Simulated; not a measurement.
**KCl (001) on ZrN(001): work function and capacitance**

Aim: how a film of KCl (001) changes the work function of ZrN(001), and how thick it looks to a field.

Program: an electronic-structure code. Level of theory: plane-wave DFT, LDA, built-in PAW. Results are calculated unless marked as measured.

## 1. Starting point

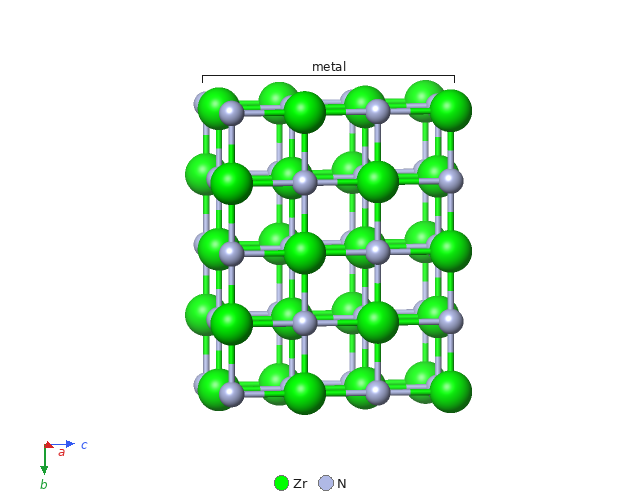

Start, viewed from the side, with the c axis across the page; zirconium green, nitrogen light blue. 1×2×1 cells are drawn. Some periodic images of atoms are drawn too.

The cell holds 16 atoms: 8 Zr and 8 N. Its edges and angles: a = 4.448 Å, b = 4.448 Å, c = 25.033 Å, α = 90.0°, β = 90.0°, γ = 90.0°. Vacuum lies along c.

Structure file:

```cif
data_structure
_symmetry_space_group_name_H-M 'P 1'
_symmetry_Int_Tables_number 1
_cell_length_a 4.4477
_cell_length_b 4.4477
_cell_length_c 25.0330
_cell_angle_alpha 90.000
_cell_angle_beta 90.000
_cell_angle_gamma 90.000
_cell_volume 495.20
loop_
_atom_site_label
_atom_site_type_symbol
_atom_site_fract_x
_atom_site_fract_y
_atom_site_fract_z
_atom_site_occupancy
Zr1 Zr 0.00000 0.50000 0.35953 1
Zr2 Zr 0.50000 0.00000 0.35953 1
N3 N 0.00000 0.00000 0.35953 1
N4 N 0.50000 0.50000 0.35953 1
Zr5 Zr 0.00000 0.00000 0.45318 1
Zr6 Zr 0.50000 0.50000 0.45318 1
N7 N 0.00000 0.50000 0.45318 1
N8 N 0.50000 0.00000 0.45318 1
Zr9 Zr 0.00000 0.50000 0.54682 1
Zr10 Zr 0.50000 0.00000 0.54682 1
N11 N 0.00000 0.00000 0.54682 1
N12 N 0.50000 0.50000 0.54682 1
Zr13 Zr 0.00000 0.00000 0.64047 1
Zr14 Zr 0.50000 0.50000 0.64047 1
N15 N 0.00000 0.50000 0.64047 1
N16 N 0.50000 0.00000 0.64047 1
```

## 2. The bare metal

a

The metal alone, strained to the film's lattice, gives the work function from which the change is counted. The dipole correction removes the false field that a one-sided slab makes across the periodic vacuum, so each face gets a flat vacuum level of its own.

input.yaml

```yaml
crystal:
  lattice:
    - [4.44770165, 0.0, 0.0]
    - [0.0, 4.44770165, 0.0]
    - [0.0, 0.0, 25.0329997486]
  atoms:
    - { symbol: Zr, position: [0.0, 0.5, 0.35952543] }
    - { symbol: Zr, position: [0.5, 0.0, 0.35952543] }
    - { symbol: "N", position: [0.0, 0.0, 0.35952543] }
    - { symbol: "N", position: [0.5, 0.5, 0.35952543] }
    - { symbol: Zr, position: [0.0, 0.0, 0.4531751433] }
    - { symbol: Zr, position: [0.5, 0.5, 0.4531751433] }
    - { symbol: "N", position: [0.0, 0.5, 0.4531751433] }
    - { symbol: "N", position: [0.5, 0.0, 0.4531751433] }
    - { symbol: Zr, position: [0.0, 0.5, 0.5468248567] }
    - { symbol: Zr, position: [0.5, 0.0, 0.5468248567] }
    - { symbol: "N", position: [0.0, 0.0, 0.5468248567] }
    - { symbol: "N", position: [0.5, 0.5, 0.5468248567] }
    - { symbol: Zr, position: [0.0, 0.0, 0.64047457] }
    - { symbol: Zr, position: [0.5, 0.5, 0.64047457] }
    - { symbol: "N", position: [0.0, 0.5, 0.64047457] }
    - { symbol: "N", position: [0.5, 0.0, 0.64047457] }
kpoints:
  mp_grid: { grid: [8, 8, 1] }
hamiltonian:
  xc: lda
scf:
  occupations: { method: fermi_dirac, width: 0.1 }
  convergence: { dr2_threshold: 1.0e-09 }
efield:
  axis: 3
  dipole_correction: true
  ramp_position: 0.97
  ramp_width: 0.06
relax:
  f_tol: 0.01
  max_steps: 90
  constraints: [{ sites: [0, 1, 2, 3, 4, 5, 6, 7] }]
output:
  write_potential: true
  write_density: true
  volumetric_format: npy
```

Started as:

```console
dft run input.yaml --threads 4 --pin off --max-ram 12288MiB --backend cpu --events-out ev --progress --plain --runs-dir out
```

Numbers of over 12 decimals in the logs are rounded to 6 here.

The program printed:

```text
Engine: dft, aarch64-unknown-linux-gnu
Pseudopotentials: kind: paw
Pseudopotential: Zr, paw, valence charge 12, recommended cutoff 420 eV (normal), Zr.paw
Pseudopotential: N, paw, valence charge 5, recommended cutoff 420 eV (normal), N.paw
Functional definition: SPW92
  exchange = slater_x
  correlation = pw_c
Crystal: 16 atoms, lattice volume = 495.204 Å³
Basis set: ecut = 420 eV, 9747 PW (Γ)
Bands: 84, of which v1, the nominal top of the filled ones, is band 68 counted from 1 (67 counted from 0)
Symmetry: 16 space group operations
k-points: 15 of 64
Non-local potential: Zr, projectors of the file, l = 0: 3, l = 1: 2, l = 2: 2, l = 3: 2
Non-local potential: N, projectors of the file, l = 0: 2, l = 1: 2, l = 2: 1
PAW form: soft (Blöchl's): semilocal exchange-correlation on the pseudo side does not see the compensation charge
PAW frozen core: Zr, regenerated for the run's functional, and the local potential with it (the file was generated under x = pbe(κ = 0.804, μ = 0.219515), c = pbe(β = 0.066725))
PAW frozen core: N, regenerated for the run's functional, and the local potential with it (the file was generated under x = pbe(κ = 0.804, μ = 0.219515), c = pbe(β = 0.066725))
PAW one-centre angular grid: Zr, 590 points (default); XC on 64 Gauss nodes
PAW one-centre angular grid: N, 110 points (default); XC on 64 Gauss nodes
Initial density: superposition of atomic densities (neutral atoms: chi_scale 0, normalization atom), corrected by the library's trained network
Initial wavefunctions: pseudopotential atomic-orbital guess
Functional: x = slater, c = lda
SCF iter   1: F=—  HF=-35637.542560 eV  |F-HF|=—  |Δ(HF+E_count)|=         —  Δρ=5.98e-3  dr2=1.95e-1  ethr=1.77e-3  p=0.000 e·Å  D=3.37e-14 V/Å  ΔV_dip=-0.00 eV  dr2_dipole=4.89e-7  V_vac-E_F(+/−)=3.04/3.04 eV  ⟨swp⟩=10.8  Hψ=6326  notcnv=0
efield: sawtooth ramp at fractional position 0.9700 (set: `efield.ramp_position`, or a place that a band, a saddle search or an elastic batch's reference lends), width 0.0600; the density the first Hamiltonian is built on has a dipole p = 0.000 e·Å; the dipole correction subtracts the counter field D = 3.37e-14 V/Å, which shifts the + side's vacuum level by -0.00 eV against the − side's; the planar-averaged density in the ramp window peaks in size at 2.0e-5 e/Å³
preconditioner: auto → LDOS  [metal: Δε(μ)=0.019 eV  Ē_g=8.322 eV  σ=0.100 eV  W_gap=0.05  n_scr=96 (ndim 8)  ℏωp=14.2 eV  f_vac=0.561  D(μ)=6.75/eV (n_scr^D=32)  β→1.0]
SCF iter   2: F=—  HF=-35637.530437 eV  |F-HF|=—  |Δ(HF+E_count)|=   1.21e-2  Δρ=4.11e-3  dr2=8.30e-2  ethr=1.43e-4  p=0.000 e·Å  D=2.90e-5 V/Å  ΔV_dip=-0.00 eV  dr2_dipole=7.85e-7  V_vac-E_F(+/−)=3.12/3.12 eV  ⟨swp⟩=3.5  Hψ=2363  notcnv=0
SCF iter   3: F=—  HF=-35637.512419 eV  |F-HF|=—  |Δ(HF+E_count)|=   1.80e-2  Δρ=7.58e-4  dr2=3.72e-3  ethr=6.10e-5  p=0.000 e·Å  D=6.90e-6 V/Å  ΔV_dip=-0.00 eV  dr2_dipole=9.00e-8  V_vac-E_F(+/−)=3.11/3.11 eV  ⟨swp⟩=2.3  Hψ=2032  notcnv=0
SCF iter   4: F=—  HF=-35637.511799 eV  |F-HF|=—  |Δ(HF+E_count)|=   6.21e-4  Δρ=9.72e-5  dr2=1.29e-4  ethr=2.74e-6  p=0.000 e·Å  D=1.43e-6 V/Å  ΔV_dip=-0.00 eV  dr2_dipole=2.97e-9  V_vac-E_F(+/−)=3.10/3.10 eV  ⟨swp⟩=2.9  Hψ=2408  notcnv=0
SCF iter   5: F=—  HF=-35637.511813 eV  |F-HF|=—  |Δ(HF+E_count)|=   1.46e-5  Δρ=4.65e-5  dr2=2.59e-5  ethr=9.46e-8  p=-0.000 e·Å  D=-3.84e-7 V/Å  ΔV_dip=0.00 eV  dr2_dipole=3.26e-10  V_vac-E_F(+/−)=3.09/3.09 eV  ⟨swp⟩=2.7  Hψ=1999  notcnv=0
SCF iter   6: F=—  HF=-35637.511816 eV  |F-HF|=—  |Δ(HF+E_count)|=   2.45e-6  Δρ=2.28e-5  dr2=8.43e-6  ethr=1.90e-8  p=0.000 e·Å  D=1.34e-7 V/Å  ΔV_dip=-0.00 eV  dr2_dipole=7.86e-11  V_vac-E_F(+/−)=3.08/3.08 eV  ⟨swp⟩=2.0  Hψ=2142  notcnv=0
SCF iter   7: F=—  HF=-35637.511610 eV  |F-HF|=—  |Δ(HF+E_count)|=   2.05e-4  Δρ=8.21e-6  dr2=6.12e-7  ethr=6.20e-9  p=0.000 e·Å  D=5.30e-8 V/Å  ΔV_dip=-0.00 eV  dr2_dipole=2.06e-11  V_vac-E_F(+/−)=3.08/3.08 eV  ⟨swp⟩=2.8  Hψ=2425  notcnv=0
SCF iter   8: F=—  HF=-35637.511610 eV  |F-HF|=—  |Δ(HF+E_count)|=   5.44e-9  Δρ=2.71e-6  dr2=4.32e-8  ethr=4.50e-10  p=0.000 e·Å  D=4.03e-8 V/Å  ΔV_dip=-0.00 eV  dr2_dipole=3.07e-12  V_vac-E_F(+/−)=3.08/3.08 eV  ⟨swp⟩=2.5  Hψ=2077  notcnv=0
SCF iter   9: F=—  HF=-35637.511610 eV  |F-HF|=—  |Δ(HF+E_count)|=   5.38e-9  Δρ=7.37e-7  dr2=2.65e-9  ethr=3.18e-11  p=0.000 e·Å  D=3.65e-8 V/Å  ΔV_dip=-0.00 eV  dr2_dipole=1.83e-14  V_vac-E_F(+/−)=3.08/3.08 eV  ⟨swp⟩=2.4  Hψ=2209  notcnv=0
SCF iter  10: F=-35637.511610 eV  HF=-35637.511610 eV  |F-HF|=5.82e-11  |Δ(HF+E_count)|=   1.08e-9  Δρ=1.58e-7  dr2=1.80e-10  ethr=1.00e-12  p=0.000 e·Å  D=1.45e-8 V/Å  ΔV_dip=-0.00 eV  dr2_dipole=2.71e-14  V_vac-E_F(+/−)=3.08/3.08 eV  ⟨swp⟩=9.7  Hψ=8355  notcnv=0
SCF 1 converged in 10 iterations: F = -35637.511610 eV  dr2 = 1.80e-10
  greatest PAW one-centre occupation: 0.997 electrons in one spin orbital (limit 2), on the Zr atom at site 9 (counted from 0), in its partial waves of l = 0
relax step   1: F+E_penalty+E_count = -35637.51161041 eV  Δ(F+E_penalty+E_count) = +0.000e0 eV  max|allowed force component| = 1.682e0 eV/Å  Δτ_max = 0.0000 Å  (10 SCF iters, accepted)
Initial density: handed on by an earlier stage of this run
Initial wavefunctions: those handed on with the density
iter 1 solved again at ethr=1.20e-3 eV; its pass at ethr=3.10e-3 eV (dr2=1.63e0 eV) is discarded
SCF iter   1: F=—  HF=-35637.978179 eV  |F-HF|=—  |Δ(HF+E_count)|=         —  Δρ=7.22e-3  dr2=1.71e0  ethr=1.20e-3  p=0.000 e·Å  D=7.55e-8 V/Å  ΔV_dip=-0.00 eV  dr2_dipole=1.87e-1  V_vac-E_F(+/−)=3.19/3.19 eV  ⟨swp⟩=1.7  Hψ=4817  notcnv=0
efield: sawtooth ramp at fractional position 0.9700 (set: `efield.ramp_position`, or a place that a band, a saddle search or an elastic batch's reference lends), width 0.0600; the density the first Hamiltonian is built on has a dipole p = 0.000 e·Å; the dipole correction subtracts the counter field D = 7.55e-8 V/Å, which shifts the + side's vacuum level by -0.00 eV against the − side's; the planar-averaged density in the ramp window peaks in size at 1.1e-6 e/Å³
preconditioner: auto → LDOS  [metal: Δε(μ)=0.010 eV  Ē_g=8.524 eV  σ=0.100 eV  W_gap=0.03  n_scr=96 (ndim 8)  ℏωp=14.2 eV  f_vac=0.573  D(μ)=7.40/eV (n_scr^D=40)  β→1.0]
SCF iter   2: F=—  HF=-35637.862311 eV  |F-HF|=—  |Δ(HF+E_count)|=   1.16e-1  Δρ=3.89e-3  dr2=1.43e-1  ethr=1.20e-3  p=0.047 e·Å  D=1.70e-2 V/Å  ΔV_dip=-0.43 eV  dr2_dipole=2.03e-2  V_vac-E_F(+/−)=2.69/3.11 eV  ⟨swp⟩=5.0  Hψ=2349  notcnv=0
[...]
SCF 3 converged in 10 iterations: F = -35637.859667 eV  dr2 = 6.90e-10
relax step   3: F+E_penalty+E_count = -35637.85966655 eV  Δ(F+E_penalty+E_count) = -3.561e-2 eV  max|allowed force component| = 1.018e-1 eV/Å  Δτ_max = 0.0625 Å  (10 SCF iters, accepted)
[...]
relax step   4: F+E_penalty+E_count = -35637.86056024 eV  Δ(F+E_penalty+E_count) = -8.937e-4 eV  max|allowed force component| = 3.220e-2 eV/Å  Δτ_max = 0.0049 Å  (7 SCF iters, accepted)
SCF iter   1: F=—  HF=-35637.860913 eV  |F-HF|=—  |Δ(HF+E_count)|=         —  Δρ=1.33e-4  dr2=2.12e-4  ethr=2.68e-6  p=0.044 e·Å  D=1.61e-2 V/Å  ΔV_dip=-0.40 eV  dr2_dipole=2.06e-7  V_vac-E_F(+/−)=2.68/3.09 eV  ⟨swp⟩=2.0  Hψ=2112  notcnv=0
efield: sawtooth ramp at fractional position 0.9700 (set: `efield.ramp_position`, or a place that a band, a saddle search or an elastic batch's reference lends), width 0.0600; the density the first Hamiltonian is built on has a dipole p = 0.044 e·Å; the dipole correction subtracts the counter field D = 1.61e-2 V/Å, which shifts the + side's vacuum level by -0.40 eV against the − side's; the planar-averaged density in the ramp window peaks in size at 1.2e-6 e/Å³
preconditioner: auto → LDOS  [metal: Δε(μ)=0.055 eV  Ē_g=8.502 eV  σ=0.100 eV  W_gap=0.14  n_scr=96 (ndim 8)  ℏωp=14.2 eV  f_vac=0.572  D(μ)=7.52/eV (n_scr^D=40)  β→1.0]
SCF iter   2: F=—  HF=-35637.860861 eV  |F-HF|=—  |Δ(HF+E_count)|=   5.20e-5  Δρ=7.18e-5  dr2=2.66e-5  ethr=1.56e-7  p=0.044 e·Å  D=1.60e-2 V/Å  ΔV_dip=-0.40 eV  dr2_dipole=2.34e-6  V_vac-E_F(+/−)=2.69/3.09 eV  ⟨swp⟩=2.2  Hψ=2024  notcnv=0
SCF iter   3: F=—  HF=-35637.860860 eV  |F-HF|=—  |Δ(HF+E_count)|=   1.59e-7  Δρ=1.47e-5  dr2=2.67e-6  ethr=1.96e-8  p=0.044 e·Å  D=1.61e-2 V/Å  ΔV_dip=-0.40 eV  dr2_dipole=1.70e-7  V_vac-E_F(+/−)=2.69/3.09 eV  ⟨swp⟩=3.2  Hψ=2419  notcnv=0
SCF iter   4: F=—  HF=-35637.860663 eV  |F-HF|=—  |Δ(HF+E_count)|=   1.98e-4  Δρ=4.41e-6  dr2=1.68e-7  ethr=1.97e-9  p=0.044 e·Å  D=1.61e-2 V/Å  ΔV_dip=-0.40 eV  dr2_dipole=3.81e-8  V_vac-E_F(+/−)=2.69/3.09 eV  ⟨swp⟩=2.5  Hψ=2266  notcnv=0
SCF iter   5: F=—  HF=-35637.860663 eV  |F-HF|=—  |Δ(HF+E_count)|=   2.48e-8  Δρ=7.82e-7  dr2=1.27e-8  ethr=1.24e-10  p=0.044 e·Å  D=1.61e-2 V/Å  ΔV_dip=-0.40 eV  dr2_dipole=8.95e-9  V_vac-E_F(+/−)=2.69/3.09 eV  ⟨swp⟩=2.5  Hψ=2163  notcnv=0
SCF iter   6: F=—  HF=-35637.860663 eV  |F-HF|=—  |Δ(HF+E_count)|=  2.55e-10  Δρ=2.27e-7  dr2=1.60e-9  ethr=9.32e-12  p=0.044 e·Å  D=1.61e-2 V/Å  ΔV_dip=-0.40 eV  dr2_dipole=1.36e-9  V_vac-E_F(+/−)=2.69/3.09 eV  ⟨swp⟩=2.4  Hψ=2044  notcnv=0
SCF iter   7: F=-35637.860663 eV  HF=-35637.860663 eV  |F-HF|=2.76e-10  |Δ(HF+E_count)|=  1.46e-11  Δρ=1.13e-7  dr2=2.21e-10  ethr=1.00e-12  p=0.044 e·Å  D=1.61e-2 V/Å  ΔV_dip=-0.40 eV  dr2_dipole=5.81e-11  V_vac-E_F(+/−)=2.69/3.09 eV  ⟨swp⟩=9.1  Hψ=7861  notcnv=0
SCF 5 converged in 7 iterations: F = -35637.860663 eV  dr2 = 2.21e-10
relax step   5: F+E_penalty+E_count = -35637.86066283 eV  Δ(F+E_penalty+E_count) = -1.026e-4 eV  max|allowed force component| = 6.905e-3 eV/Å  Δτ_max = 0.0028 Å  (7 SCF iters, accepted)
NSCF: frozen V_eff on 15 k-points
the band table was solved once a step of the walk had ended and its energy, with any forces and stress, was formed, with the checks that follow a solve (5990 applications of the Hamiltonian). They found nothing against the state; the energy, forces and stress were not computed again (output.eigenvalues in the input reference)
WARN: The output density's exchange-correlation potential varies sharply where the density is thin. Do not read a vacuum level from v_tot or v_xc, or from such a field of the output density. On a cell that repeats whose density bears no net charge and no dipole along the vacuum's axis use v_es (v_loc + v_h of the components); under efield.dipole_correction with no amplitude use v_es + v_field, which holds any externa [...]
SCF converged after 7 iterations
Free energy (F): -35637.860663 eV
Harris-Foulkes:  -35637.860663 eV  (|F-HF|=2.76e-10)
Internal energy: -35637.620021 eV  (E = F + TS)
E sigma→0 (E₀):  -35637.740342 eV
Entropy (-TS):   -0.240642 eV (-15.040 meV/atom)
Fermi energy:    5.009734 eV
Dipole field:    D = 0.016111 V/Å  (p = 0.044090 e·Å, saw-weighted, corrected)
Work function:   Φ+ = 2.6856 eV   Φ− = 3.0889 eV
Levels:          The Fermi level and band energies are counted from a zero that moves with the ramp; work functions are not
--- Per-component energies (eV) ---
  E_band       = -1905.204067
  E_kinetic    = 3752.028517
  E_local      = -150360.780333  (includes V_loc(G=0)·N_el)
  E_nonlocal   = 1033.045875
  E_hartree    = 73325.747248
  E_xc         = -1779.392999
  E_vxc        = -2158.822246  (∫ρ·V_xc dr)
  E_paw        = -23733.381652  (= ΣΔE_a)
  E_vpaw       = -822.306452  (= ΣTr[D̂ρ^β])
  E_aug_tail   = 0.000914  (compensation charges beyond the density's cutoff)
  E_efield     = 0.000355  (sawtooth field / dipole correction)
  E_vefield    = 0.135132  (∫n·V_field dr)
  E_ewald      = 62121.508494
  E_core_change = 3.603560  (= ΣΔE_core)
  E_smearing   = -0.240642  (= −TS)
  E_closure    = 0.000000  (closes the sum)
  Σ components = -35637.860663   (vs F -35637.860663, Δ=0.00e0)
--- Forces (eV/Å), atoms counted from 1 ---
  atom   1  Zr    -0.00000000    -0.00000000     1.64880115
  atom   2  Zr    -0.00000000     0.00000000     1.64880115
  atom   3  N     -0.00000000     0.00000000    -0.40442493
  atom   4  N      0.00000000    -0.00000000    -0.40442493
  atom   5  Zr     0.00000000     0.00000000    -0.32391774
  atom   6  Zr     0.00000000     0.00000000    -0.32391774
  atom   7  N     -0.00000000     0.00000000    -0.91906874
  atom   8  N     -0.00000000    -0.00000000    -0.91906874
  atom   9  Zr    -0.00000000     0.00000000    -0.00386741
  atom  10  Zr    -0.00000000     0.00000000    -0.00386741
  atom  11  N     -0.00000000    -0.00000000     0.00690489
  atom  12  N     -0.00000000    -0.00000000     0.00690489
  atom  13  Zr    -0.00000000     0.00000000    -0.00121741
  atom  14  Zr    -0.00000000     0.00000000    -0.00121741
  atom  15  N      0.00000000     0.00000000    -0.00358185
  atom  16  N      0.00000000     0.00000000    -0.00358185
  max |Σ_I F_I| component: 7.44e-4 eV/Å
--- Band table (eV; the first three rows and the last of 15) ---
  k-point 0: bands = [... 64 lower, 2.5507, 2.5507, 2.6722, 2.6722, 3.2301, 4.0793, 4.2911, 4.2911, ... 12 higher]
  k-point 1: bands = [... 64 lower, 2.5220, 2.7022, 2.9037, 3.1770, 3.8515, 4.3416, 4.5192, 4.5280, ... 12 higher]
  k-point 2: bands = [... 64 lower, 2.6391, 3.7088, 3.8633, 4.2417, 4.5039, 4.5583, 4.9200, 5.0625, ... 12 higher]
  k-point 14: bands = [... 64 lower, 6.2903, 6.2903, 6.3100, 6.3100, 7.3097, 7.3097, 7.3138, 7.3138, ... 12 higher]
--- Relaxed structure (5 steps of the walk, 5 accepted, 0 SCFs on fresh bases) ---
  F+E_penalty+E_count = -35637.86066283 eV   max|allowed force component| = 6.905e-3 eV/Å
  atoms:
    - { symbol: Zr, position: [0.0, 0.5, 0.35952543] }
    - { symbol: Zr, position: [0.5, 0.0, 0.35952543] }
    - { symbol: N, position: [0.0, 0.0, 0.35952543] }
    - { symbol: N, position: [0.5, 0.5, 0.35952543] }
    - { symbol: Zr, position: [0.0, 0.0, 0.453175] }
    - { symbol: Zr, position: [0.5, 0.5, 0.453175] }
    - { symbol: N, position: [0.0, 0.5, 0.453175] }
    - { symbol: N, position: [0.5, 0.0, 0.453175] }
    - { symbol: Zr, position: [0, 0.5, 0.544201] }
    - { symbol: Zr, position: [0.5, 0, 0.544201] }
    - { symbol: N, position: [0, 0, 0.544567] }
    - { symbol: N, position: [0.5, 0.5, 0.544567] }
    - { symbol: Zr, position: [0, 0, 0.631496] }
    - { symbol: Zr, position: [0.5, 0.5, 0.631496] }
    - { symbol: N, position: [0, 0.5, 0.637248] }
    - { symbol: N, position: [0.5, 0, 0.637248] }
```

Wall time 76 s (4 threads of Arm Neoverse V2, shared host); peak memory 1.3 GiB; 5 min of CPU time.

The steps of the relaxation:

```csv
step,energy less that of the first step (eV),largest force component (eV/Å)
1,0.0000,1.6819
2,-0.3124,0.5095
3,-0.3481,0.1018
4,-0.3489,0.0322
5,-0.3491,0.0069
```

Forces are held to the 16 operations that the run works with; a distortion that breaks them can't arise in this run.

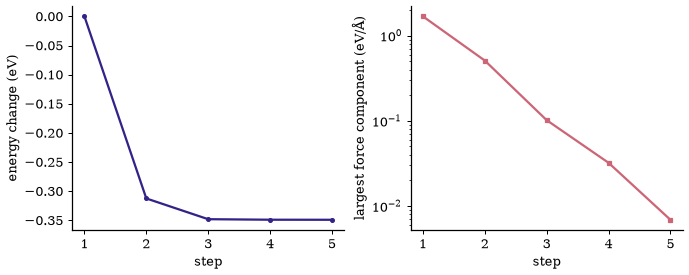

Energy and largest force along the relaxation.

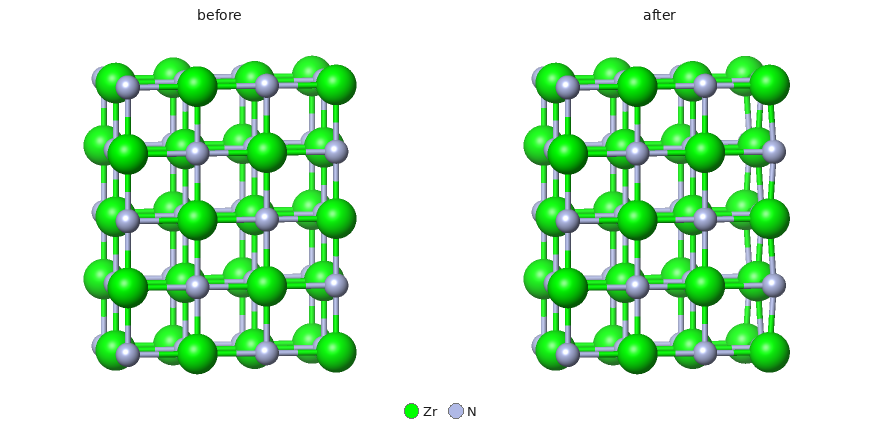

The structure before and after the relaxation, drawn at the same scale.

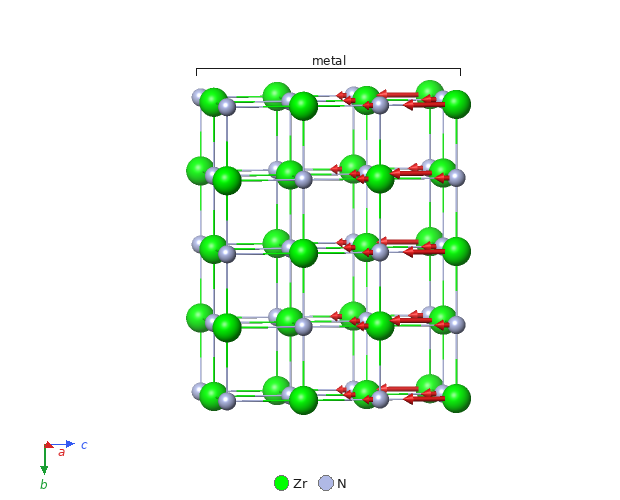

Displacements in the relaxation, exaggerated; the longest in the cell stands for 0.22 Å. 1×2×1 cells are drawn. Some periodic images of atoms are drawn too.

The atoms that moved most (Å):

```csv
atom,dx,dy,dz,length
Zr13,0.000,0.000,-0.225,0.225
Zr14,0.000,0.000,-0.225,0.225
N15,0.000,0.000,-0.081,0.081
N16,0.000,0.000,-0.081,0.081
Zr9,0.000,0.000,-0.066,0.066
Zr10,0.000,0.000,-0.066,0.066
N11,0.000,0.000,-0.057,0.057
N12,0.000,0.000,-0.057,0.057
```

Final coordinates:

```xyz
16
Lattice="4.4477 0.0000 0.0000 0.0000 4.4477 0.0000 0.0000 0.0000 25.0330" Properties=species:S:1:pos:R:3
Zr    0.0000    2.2239    9.0000
Zr    2.2239    0.0000    9.0000
N     0.0000    0.0000    9.0000
N     2.2239    2.2239    9.0000
Zr    0.0000    0.0000   11.3443
Zr    2.2239    2.2239   11.3443
N     0.0000    2.2239   11.3443
N     2.2239    0.0000   11.3443
Zr    0.0000    2.2239   13.6230
Zr    2.2239    0.0000   13.6230
N     0.0000    0.0000   13.6321
N     2.2239    2.2239   13.6321
Zr    0.0000    0.0000   15.8082
Zr    2.2239    2.2239   15.8082
N     0.0000    2.2239   15.9522
N     2.2239    0.0000   15.9522
```

Numbers from this step:

```
energy at zero smearing        : -35637.7403 eV
upper work function            : 2.686 eV
lower work function            : 3.089 eV
dipole along the normal        : 0.04409 e·Å
step between the vacuum levels : -0.4033 eV
```

[end of part 1 of 5]

[Logs are printed without paths, hosts, clocks, repeated set-up lines and the standing remarks that a program may print on its own settings, such as how far it seeks lower states.]

[Hosts, paths, dates, database ids (printed as entryN), source tags and the programs' standing remarks are cut or masked in the printed files.]

[Maps of the electrostatic potential energy from the program leave out the sawtooth potential of an applied field or a dipole correction, so their vacuum need not be flat; planar profiles and work functions include it.]
